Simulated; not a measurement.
## Electronic structure of GeH₄S₂ (SMILES S[S][GeH3]) in real space

Input file:

```
crystal:
  periodic: [false, false, false]
  atoms:
    - { symbol: S, position_ang: [-0.934, -1.9915, 0.0142] }
    - { symbol: S, position_ang: [-1.4997, 0.0288, 0.594] }
    - { symbol: Ge, position_ang: [0.539, 0.7629, 0.228] }
    - { symbol: H, position_ang: [-1.23, -1.6722, -1.3457] }
    - { symbol: H, position_ang: [0.9542, 0.528, -1.2614] }
    - { symbol: H, position_ang: [0.6483, 2.29, 0.5694] }
    - { symbol: H, position_ang: [1.5836, -0.0139, 1.1558] }
basis:
  gaussian:
    orbitals: def2-TZVP
hamiltonian:
  xc: lc_wpbe
output:
  orbitals: {}
```

Command:

```sh
python geh4s2.py
```

All numbers below come from an electronic-structure code, SCF lc_wpbe, Gaussian basis.

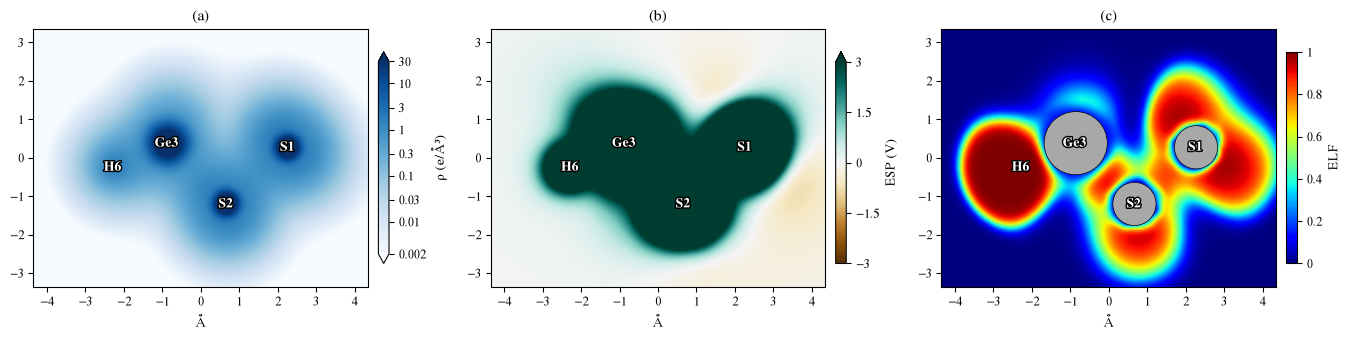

Figure 1. (a) electron density; (b) electrostatic potential; (c) ELF on the plane of atoms S1, S2 and Ge3. Grey discs cover the atomic cores in the ELF map.

What does the map show?

- The plane passes through S, Ge and H nuclei.
- S–S (2.18 Å): the density is about 0.82 e/Å³ at the midpoint; the ELF peaks at about 0.85 between the atoms (a shared electron pair).
- Ge–S (2.20 Å): ρ is about 0.79 e/Å³ halfway; the ELF peaks at about 0.90 in the valence shell of S, 0.9 Å from its nucleus, and is about 0.80 at the midpoint.
- Ge–H (1.57 Å): ρ at the midpoint is about 1 e/Å³; the ELF climbs to about 1 towards the hydrogen.
- The ELF also peaks beside S2 and S1, away from the bonds: lone-pair regions.
- In this plane, outside the dense part of the molecule, the potential is most negative (−0.7 V) near S1.

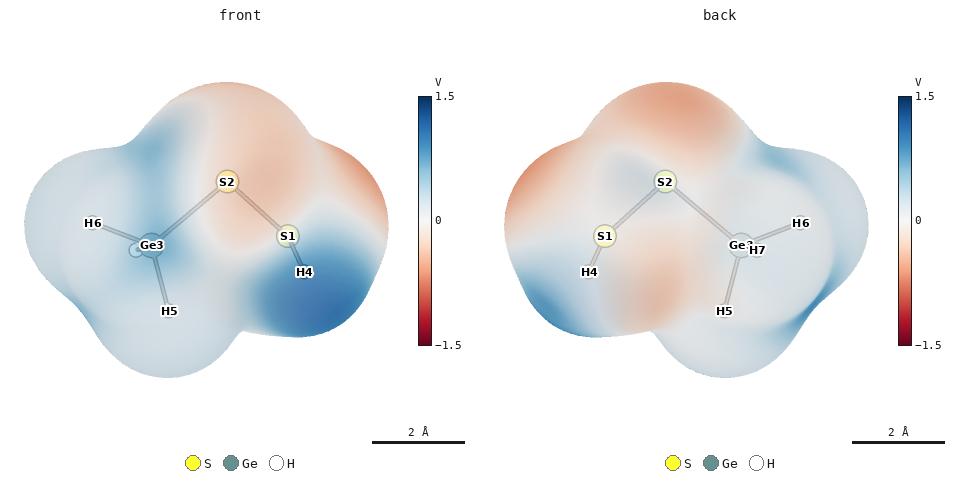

Figure 2. The electrostatic potential painted on the density surface at 0.001 e/bohr³, seen from the front and from behind; red is negative and blue positive.

Which sites attract a positive test charge, and which a negative one?

A positive charge is drawn to the negative regions and a negative charge to the positive ones. The most negative region (about −0.6 V) lies over S1 and S2, the most positive (about +1.2 V) over H4.

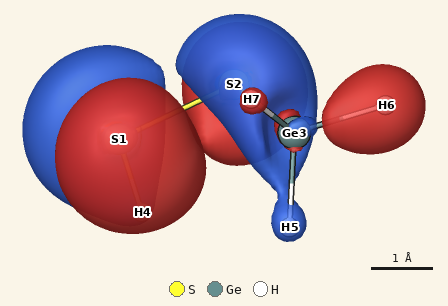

Figure 3. The HOMO at ±0.08 Å⁻³ᐟ² (blue and red are the two phases), seen at an oblique angle.

Where does this orbital lie, and at what energy?

Its weight (Hirshfeld) is mainly on S1 (about 60 %), S2 (about 25 %) and Ge3 (about 10 %). Its energy is −10.08 eV.

The run behind this (7 atoms in its input) needed 3.9 s of wall time on one thread of Arm Neoverse V2. The host was shared, and the program was a development build.
